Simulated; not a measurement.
# Bands of WS₂ along high-symmetry lines

A single layer of WS₂ with a hexagonal cell, 3.2 Å from its lowest to its highest nuclei; a = 3.160 Å in the plane. These bands were calculated with the PBE functional (a plane-wave cutoff of 420 eV and 9 × 9 × 1 k-points). Dots are the computed points. Zero is the top of the valence band.

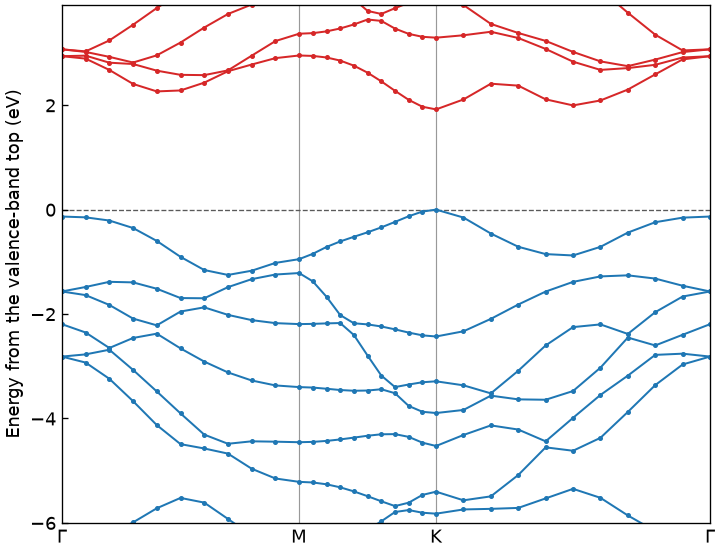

## Read from the plot

1. Where on the path is the highest filled state?
2. Where does the lowest empty state lie?
3. Is the gap on this path direct, and how large is it?

## Answers

1. At K.
2. At K.
3. Direct, 1.92 eV.

PBE as a rule gives too small a gap, so the measured one is probably larger. Spin–orbit coupling is left out.

Measured cost: 3.9 s on 4 threads of Arm Neoverse V1, shared host (SCF and bands, PBE, WS2, 3 atoms, k-mesh 9×9×1, cutoff 420 eV).
